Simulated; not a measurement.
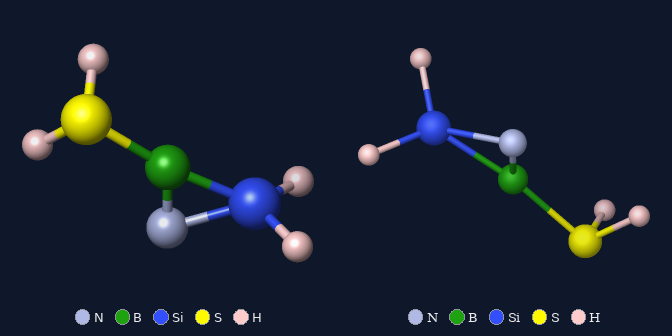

The picture comes from a calculation with the program.

Two views of one molecule.

Which formula does it have?

BH₄NSSi, 8 atoms: 1 boron, 4 hydrogen, 1 nitrogen, 1 sulfur and 1 silicon.

Count the bonded pairs by element.

2 S–H, 2 Si–H, 1 B–N, 1 B–Si, 1 N–Si, 1 B–S. Sticks follow a distance rule.

The PBE0-D4/def2-TZVP run behind this (8 atoms in its input) needed 34 s of wall time on 2 threads of Arm Neoverse V2. The host was shared with other jobs. The program was a development build.
